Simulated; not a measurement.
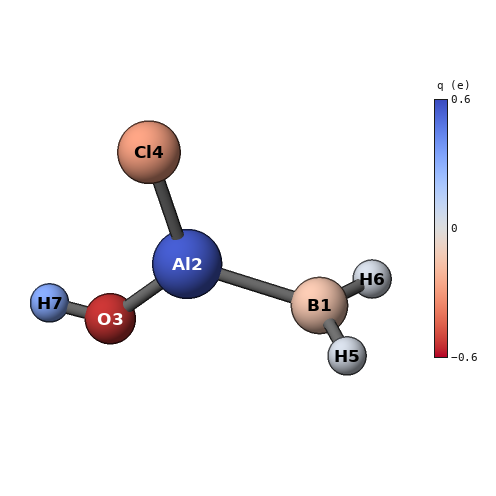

Atoms are coloured by their Mulliken charges. The computed structure is the end point of a PBE0-D4/def2-TZVP optimisation. No frequency run is at hand to confirm it as a minimum. Level of theory: RKS PBE0-D4/def2-TZVP.

Give the Mulliken charges atom by atom.

```json
{"atom": "B1", "value (e)": "−0.14"}
{"atom": "Al2", "value (e)": "0.56"}
{"atom": "O3", "value (e)": "−0.54"}
{"atom": "Cl4", "value (e)": "−0.28"}
{"atom": "H5", "value (e)": "0.04"}
{"atom": "H6", "value (e)": "0.04"}
{"atom": "H7", "value (e)": "0.32"}
```

Mulliken values depend strongly on the basis set and can even reverse the polarity of a bond.

The PBE0-D4/def2-TZVP relaxation behind this (7 atoms in its input) took 67 s of wall time on 2 threads of Arm Neoverse V2. The host was shared with other jobs. The program was a development build.
